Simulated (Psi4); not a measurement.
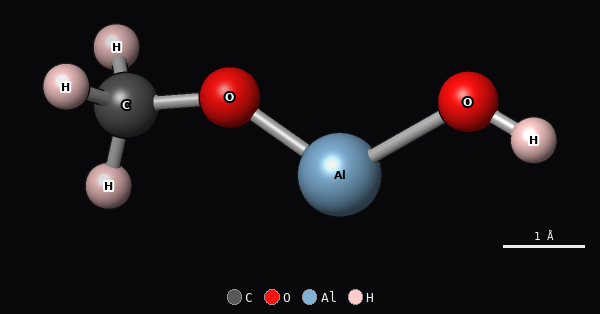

Fig. 1: The structure as given in the input (ball-and-stick view, seen at a tilt). Sticks mark near contacts. Bond lengths as drawn: Al–O 1.68 to 2.04 Å, C–H 1.09 to 1.10 Å, C–O 1.39 Å and H–O 0.96 Å.

CH4AlO2: single-point calculation (part 1 of 2)

The run: single-point calculation of CH4AlO2, multiplicity 2. Method and program: r2SCAN/cc-pVQZ, UKS (Psi4 1.11).

A bond length was changed on purpose from its optimised value.

### Log
```
Psi4 1.11 release

   => Loading Basis Set <=

    Name: CC-PVQZ
    Role: ORBITAL
    Keyword: BASIS

         ---------------------------------------------------------
                                   SCF
                              UKS Reference
                        1 Threads,   1525 MiB Core
         ---------------------------------------------------------

  ==> Geometry <==

    Molecular point group: c1
    Full point group: C1

    Geometry (in Angstrom), charge = 0, multiplicity = 2:

       Center              X                  Y                   Z               Mass
    ------------   -----------------  -----------------  -----------------  -----------------
         C            0.422121919419     2.068626680268    -0.995017551573    12.000000000000
         O            0.093621919419     0.985226680268    -0.180817551573    15.994914619570
         AL           0.066821919419    -0.696873319732    -0.232117551573    26.981538530000
         O           -0.580331080581    -1.647623319732     1.453744448427    15.994914619570
         H            0.790621919419     1.761026680268    -1.981017551573     1.007825032230
         H           -0.455978080581     2.705126680268    -1.145917551573     1.007825032230
         H            1.199421919419     2.674226680268    -0.517617551573     1.007825032230
         H           -0.624731080581    -2.601723319732     1.504044448427     1.007825032230

  Running in c1 symmetry.

  Rotational constants: A =      0.95190  B =      0.08524  C =      0.07940 [cm^-1]
  Rotational constants: A =  28537.26523  B =   2555.53582  C =   2380.41217 [MHz]
  Nuclear repulsion =  141.669477240676144

  Charge       = 0
  Multiplicity = 2
  Electrons    = 39
  Nalpha       = 20
  Nbeta        = 19

  ==> Algorithm <==

  SCF Algorithm Type is DF.
  DIIS enabled.
  MOM disabled.
  Fractional occupation disabled.
  Guess Type is SAD.
  Energy threshold   = 1.00e-06
  Density threshold  = 1.00e-06
  Integral threshold = 1.00e-12

  ==> Primary Basis <==

  Basis Set: CC-PVQZ
    Blend: CC-PVQZ
    Number of shells: 102
    Number of basis functions: 344
    Number of Cartesian functions: 424
    Spherical Harmonics?: true
    Max angular momentum: 4

  ==> DFT Potential <==

   => LibXC <=

    Version 7.1.2

   => Composite Functional: R2SCAN <=

    r2SCAN Meta-GGA XC Functional  (0.1021/acs.jpclett.0c02405)

    Deriv               =              1
    GGA                 =           TRUE
    Meta                =           TRUE

    Exchange Hybrid     =          FALSE
    MP2 Hybrid          =          FALSE

   => Exchange Functionals <=

    1.0000   XC_MGGA_X_R2SCAN

   => Correlation Functionals <=

    1.0000   XC_MGGA_C_R2SCAN

   => LibXC Density Thresholds  <==

    XC_MGGA_C_R2SCAN:  1.00E-15
    XC_MGGA_X_R2SCAN:  1.00E-11

   => Molecular Quadrature <=

    Radial Scheme          =       TREUTLER
    Pruning Scheme         =           NONE
    Nuclear Scheme         =       TREUTLER

    Blocking Scheme        =         OCTREE
    BS radius alpha        =              1
    Pruning alpha          =              1
    Radial Points          =             99
    Spherical Points       =            590
    Total Points           =         447820
    Total Blocks           =           3222
    Max Points             =            256
    Max Functions          =            289
    Weights Tolerance      =       1.00E-15

   => Loading Basis Set <=

    Name: (CC-PVQZ AUX)
    Role: JKFIT
    Keyword: DF_BASIS_SCF

  ==> Integral Setup <==

  DFHelper Memory: AOs need 0.530 GiB; user supplied 0.530 GiB.
  SCF_SUBTYPE=INCORE selected. In-core MEM_DF algorithm will be used.
  Using in-core AOs.

  ==> MemDFJK: Density-Fitted J/K Matrices <==

    J tasked:                   Yes
    K tasked:                    No
    wK tasked:                   No
    Memory [MiB]:               542
    Algorithm:                 Core
    Schwarz Cutoff:           1E-12
    Mask sparsity (%):      15.9309
    Fitting Condition:        1E-10

   => Auxiliary Basis Set <=

  Basis Set: (CC-PVQZ AUX)
    Blend: CC-PVQZ-JKFIT
    Number of shells: 176
    Number of basis functions: 670
    Number of Cartesian functions: 881
    Spherical Harmonics?: true
    Max angular momentum: 5

  Cached 8.3% of DFT collocation blocks in 0.587 [GiB].

  Minimum eigenvalue in the overlap matrix is 7.4364324266E-05.
  Reciprocal condition number of the overlap matrix is 8.7824087050E-06.
    Using symmetric orthogonalization.

  ==> Pre-Iterations <==

  SCF Guess: Superposition of Atomic Densities via on-the-fly atomic UHF (no occupation information).

   -------------------------
    Irrep   Nso     Nmo
   -------------------------
     A        344     344
   -------------------------
    Total     344     344
   -------------------------

  ==> Iterations <==

                           Total Energy        Delta E     RMS |[F,P]|

   @DF-UKS iter SAD:  -432.45308646876407   -4.32453e+02   0.00000e+00
   @DF-UKS iter   1:  -432.79073394979611   -3.37647e-01   3.53971e-03 DIIS/ADIIS
   @DF-UKS iter   2:  -427.26089826143664    5.52984e+00   8.93020e-03 DIIS/ADIIS
   @DF-UKS iter   3:  -433.28714960236533   -6.02625e+00   1.22726e-03 DIIS/ADIIS
   @DF-UKS iter   4:  -433.29734455252998   -1.01950e-02   1.41066e-03 DIIS/ADIIS
   @DF-UKS iter   5:  -433.38735621987553   -9.00117e-02   4.77530e-04 DIIS/ADIIS
   @DF-UKS iter   6:  -433.39648932275827   -9.13310e-03   1.69943e-04 DIIS/ADIIS
   @DF-UKS iter   7:  -433.39801811611653   -1.52879e-03   4.09146e-05 DIIS
   @DF-UKS iter   8:  -433.39811601471251   -9.78986e-05   9.41019e-06 DIIS
   @DF-UKS iter   9:  -433.39812464672167   -8.63201e-06   2.93246e-06 DIIS
   @DF-UKS iter  10:  -433.39812635211865   -1.70540e-06   1.32176e-06 DIIS
   @DF-UKS iter  11:  -433.39812657225656   -2.20138e-07   3.74622e-07 DIIS
  Energy and wave function converged.

  ==> Post-Iterations <==

   Electrons on quadrature grid:
      Nalpha   =   19.9999998364 ; deviation = -1.636e-07
      Nbeta    =   18.9999998816 ; deviation = -1.184e-07
      Ntotal   =   38.9999997180 ; deviation = -2.820e-07

   @Spin Contamination Metric:   5.724916067E-03
   @S^2 Expected:                7.500000000E-01
   @S^2 Observed:                7.557249161E-01
   @S   Expected:                5.000000000E-01
   @S   Observed:                5.000000000E-01

    Orbital Energies [Eh]
    ---------------------

    Alpha Occupied:

       1A    -55.807885     2A    -18.951798     3A    -18.922958
       4A    -10.085702     5A     -4.101243     6A     -2.642815
       7A     -2.640374     8A     -2.635412     9A     -0.971231
      10A     -0.898612    11A     -0.650002    12A     -0.463789
      13A     -0.420862    14A     -0.419518    15A     -0.407198
      16A     -0.301787    17A     -0.277707    18A     -0.271749
      19A     -0.247698    20A     -0.201531

    Alpha Virtual:

      21A     -0.065947    22A     -0.006258    23A      0.011100
      24A      0.055668    25A      0.081063    26A      0.103054
      27A      0.103924    28A      0.114123    29A      0.124415
      30A      0.133568    31A      0.145284    32A      0.147216
      33A      0.162235    34A      0.167311    35A      0.189053
      36A      0.227186    37A      0.251655    38A      0.266134
      39A      0.274491    40A      0.321349    41A      0.366910
      42A      0.386813    43A      0.387087    44A      0.395250
      45A      0.414545    46A      0.436133    47A      0.439093
      48A      0.463150    49A      0.463556    50A      0.476956
      51A      0.485310    52A      0.496237    53A      0.520054
      54A      0.530293    55A      0.535918    56A      0.540238
      57A      0.562350    58A      0.574102    59A      0.587113
      60A      0.593086    61A      0.636636    62A      0.636986
      63A      0.649535    64A      0.679387    65A      0.706444
      66A      0.717177    67A      0.728100    68A      0.734222
      69A      0.759022    70A      0.774759    71A      0.797946
      72A      0.811760    73A      0.832305    74A      0.903061
      75A      0.906225    76A      0.933410    77A      0.946347
      78A      1.024072    79A      1.044310    80A      1.056929
      81A      1.069017    82A      1.082398    83A      1.089419
      84A      1.097895    85A      1.118114    86A      1.155312
      87A      1.257792    88A      1.272188    89A      1.283597
      90A      1.334684    91A      1.349335    92A      1.353389
      93A      1.381397    94A      1.392549    95A      1.403725
      96A      1.427063    97A      1.430282    98A      1.454935
      99A      1.515359   100A      1.516963   101A      1.542315
     102A      1.561737   103A      1.579008   104A      1.604037
     105A      1.615842   106A      1.628562   107A      1.657263
     108A      1.674877   109A      1.680513   110A      1.726162
     111A      1.739371   112A      1.761626   113A      1.795163
     114A      1.800106   115A      1.823999   116A      1.847339
     117A      1.857316   118A      1.871345   119A      1.931639
     120A      1.939984   121A      1.969707   122A      1.981112
     123A      1.995824   124A      2.020721   125A      2.021554
     126A      2.069198   127A      2.134145   128A      2.136845
     129A      2.196596   130A      2.217237   131A      2.241549
     132A      2.243497   133A      2.293345   134A      2.296723
     135A      2.377810   136A      2.382850   137A      2.383511
     138A      2.434060   139A      2.466017   140A      2.481260
     141A      2.496838   142A      2.547237   143A      2.575495
     144A      2.612079   145A      2.614460   146A      2.639878
     147A      2.673460   148A      2.694375   149A      2.719329
     150A      2.740946   151A      2.766802   152A      2.826389
     153A      2.861579   154A      2.927099   155A      2.962229
     156A      3.009584   157A      3.055905   158A      3.131973
     159A      3.147294   160A      3.161188   161A      3.191029
     162A      3.205830   163A      3.260836   164A      3.284899
     165A      3.327379   166A      3.356015   167A      3.413170
     168A      3.417139   169A      3.481862   170A      3.487140
     171A      3.537121   172A      3.648329   173A      3.656661
     174A      3.677418   175A      3.719559   176A      3.726105
     177A      3.737421   178A      3.755537   179A      3.817599
     180A      3.864768   181A      3.944184   182A      3.961195
     183A      3.992790   184A      4.052030   185A      4.102353
     186A      4.179227   187A      4.201512   188A      4.273101
     189A      4.276672   190A      4.296825   191A      4.361802
     192A      4.406151   193A      4.451908   194A      4.488345
     195A      4.521389   196A      4.611234   197A      4.688673
     198A      4.699197   199A      4.770395   200A      4.889113
     201A      5.216414   202A      5.456860   203A      5.475033
     204A      5.501659   205A      5.589688   206A      5.647207
     207A      5.777916   208A      5.900473   209A      5.955556
     210A      6.128083   211A      6.135182   212A      6.137100
     213A      6.156047   214A      6.167618   215A      6.214671
     216A      6.254357   217A      6.274648   218A      6.294630
     219A      6.317048   220A      6.341097   221A      6.369340
     222A      6.382269   223A      6.398412   224A      6.438145
     225A      6.486789   226A      6.488936   227A      6.507374
     228A      6.821265   229A      6.873736   230A      6.893394
     231A      6.913141   232A      6.930438   233A      6.963964
     234A      6.977034   235A      7.038366   236A      7.225833
     237A      7.368821   238A      7.477172   239A      7.499392
     240A      7.514126   241A      7.529013   242A      7.611426
     243A      7.629295   244A      7.697323   245A      7.811523
     246A      7.873602   247A      7.876439   248A      7.913739
     249A      7.943546   250A      8.011627   251A      8.017192
     252A      8.071963   253A      8.107451   254A      8.165559
     255A      8.197807   256A      8.208034   257A      8.234523
     258A      8.263006   259A      8.276723   260A      8.320941
     261A      8.502996   262A      8.523337   263A      8.537366
     264A      8.538686   265A      8.639459   266A      8.653028
     267A      8.717303   268A      8.757988   269A      8.772888
     270A      8.843278   271A      8.864478   272A      8.939830
     273A      8.953582   274A      8.999561   275A      9.029220
     276A      9.073104   277A      9.080593   278A      9.083060
     279A      9.141836   280A      9.148680   281A      9.190410
     282A      9.272656   283A      9.293803   284A      9.319286
```

The Psi4 run behind this (8 atoms in its input) took 3.5 min of wall time on one thread of AMD EPYC 9R45 (Zen 5). The command was `psi4 -i calc.inp -o calc.out -n 1`. The host was shared with other jobs.
